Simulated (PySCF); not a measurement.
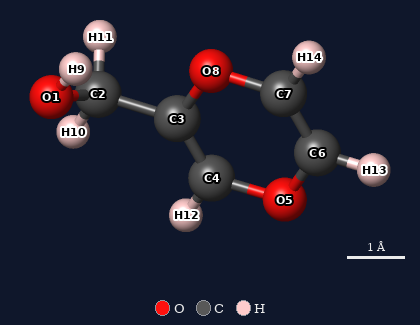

*The input geometry (ball-and-stick view, seen at a tilt; atoms are numbered from 1 in the order of the input).*

Bond lengths as drawn: C–C 1.32 to 1.50 Å, C–H 1.08 to 1.10 Å, C–O 1.38 to 1.41 Å and H–O 0.97 Å.

C5H6O3: NMR shielding calculation

System: C5H6O3.
Method: GIAO HF/3-21G NMR shielding, non-relativistic, gas phase (PySCF 2.14.0).

The geometry comes from this level: GFN2-xTB. It belongs to a series of runs on one base structure; here: HF/3-21G; level_shift 0.2. Figures and captions count atoms from 1; the log counts them from 0 in places.

Input:
```
{"job": {"kind": "nmr", "xc": "HF", "basis": "3-21G", "pop": true, "scf": {"level_shift": 0.2}}, "charge": 0, "multiplicity": 1}
O     -2.379492     1.018319     0.622777
C     -1.887368     0.073630    -0.294970
C     -0.413964    -0.162619    -0.123253
C      0.147097    -1.307163     0.232201
O      1.510280    -1.501810     0.386326
C      2.230789    -0.340894     0.170310
C      1.685715     0.812790    -0.169920
O      0.325899     1.003964    -0.357196
H     -1.830390     1.809272     0.556151
H     -2.439529    -0.850031    -0.119054
H     -2.069924     0.413968    -1.326325
H     -0.414463    -2.204458     0.421770
H      3.287426    -0.480296     0.313034
H      2.247246     1.714856    -0.334017
```

The first line tells a small driver script what to run in PySCF; the rest is the geometry in Å.

Hardware: 1 CPU thread, shared host.

Launched with:
```bash
OMP_NUM_THREADS=1 python <driver script> task.json out
```

The program's output:
```
final grid: 121896 points
cycle   1  E = -414.8145808128  dE =  2.197e+00  |g| = 8.550e-01  |ddm| = 3.918e+00
cycle   2  E = -414.9831050367  dE = -1.685e-01  |g| = 3.472e-01  |ddm| = 1.084e+00
cycle   3  E = -415.0064520386  dE = -2.335e-02  |g| = 7.289e-02  |ddm| = 3.352e-01
cycle   4  E = -415.0085935477  dE = -2.142e-03  |g| = 2.120e-02  |ddm| = 1.363e-01
cycle   5  E = -415.0088284022  dE = -2.349e-04  |g| = 7.042e-03  |ddm| = 4.930e-02
cycle   6  E = -415.0088605859  dE = -3.218e-05  |g| = 2.606e-03  |ddm| = 1.994e-02
cycle   7  E = -415.0088647021  dE = -4.116e-06  |g| = 8.788e-04  |ddm| = 6.320e-03
cycle   8  E = -415.0088653973  dE = -6.952e-07  |g| = 3.232e-04  |ddm| = 2.409e-03
cycle   9  E = -415.0088655155  dE = -1.182e-07  |g| = 1.691e-04  |ddm| = 8.888e-04
cycle  10  E = -415.0088655494  dE = -3.394e-08  |g| = 8.796e-05  |ddm| = 4.806e-04
cycle  11  E = -415.0088655613  dE = -1.183e-08  |g| = 3.937e-05  |ddm| = 3.148e-04
cycle  12  E = -415.0088655638  dE = -2.493e-09  |g| = 1.808e-05  |ddm| = 1.445e-04
cycle  13  E = -415.0088655643  dE = -5.493e-10  |g| = 8.368e-06  |ddm| = 7.271e-05
level shift removed, Fock matrix diagonalised once more
converged SCF energy = -415.0088655643

GIAO shielding tensors (ppm)
atom      isotropic    diamagn.    paramagn.     s11        s22        s33       span
  0 O      347.654     390.999     -43.345    318.219    336.847    387.895     69.675
  1 C      161.522     236.344     -74.821    143.869    156.781    183.917     40.048
  2 C       86.693     249.701    -163.008      3.812    112.060    144.209    140.396
  3 C       96.578     249.776    -153.198     16.855    126.682    146.196    129.341
  4 O      298.211     403.193    -104.982    238.275    246.226    410.131    171.856
  5 C       95.041     249.877    -154.837      9.471    123.573    152.078    142.607
  6 C       95.698     248.796    -153.098     11.524    125.512    150.059    138.535
  7 O      302.888     397.089     -94.201    241.879    256.585    410.199    168.320
  8 H       32.986      29.606       3.380     23.168     31.954     43.836     20.668
  9 H       29.688      29.092       0.596     24.873     29.455     34.735      9.863
 10 H       29.470      28.534       0.936     24.300     29.363     34.746     10.446
 11 H       27.369      30.151      -2.782     24.285     28.314     29.508      5.223
 12 H       27.464      28.686      -1.222     25.227     26.893     30.273      5.045
 13 H       27.530      28.949      -1.419     25.139     27.058     30.392      5.253
```

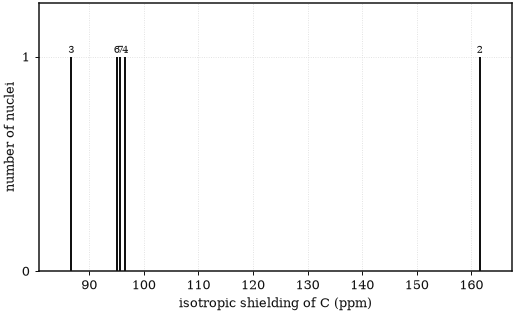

*Isotropic shieldings of the carbon nuclei in this fixed geometry, labelled by atom number; shielding grows to the right, so chemical shift grows to the left.*

The least shielded is C3 (86.7 ppm), the most shielded C2 (161.5 ppm).

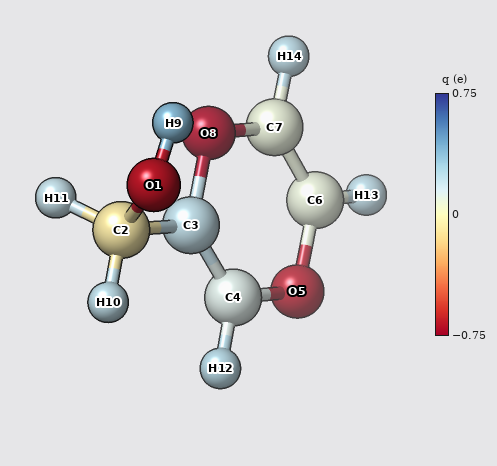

*Mulliken charges, as the colour of each atom (ball-and-stick view, seen at a tilt; atoms are numbered from 1 in the order of the input; Mulliken charges depend strongly on the basis).*

By element: O −0.71 to −0.68, C −0.08 to +0.23 and H +0.21 to +0.39 e.

Results in brief:

```csv
quantity,value
outcome,converged
total energy,−415.008866 hartree
HOMO,−8.33 eV
LUMO,4.14 eV
dipole moment,2.00 D
"isotropic shielding, O",298.2 to 347.7 ppm
"isotropic shielding, C",86.7 to 161.5 ppm
"isotropic shielding, H",27.4 to 33.0 ppm
wall time,3.1 s
peak memory,0.6 GiB
```

Settings chosen away from the usual ones: HF/3-21G; level_shift 0.2.

Hardware: one thread of Arm Neoverse V1. The machine was shared with other jobs.
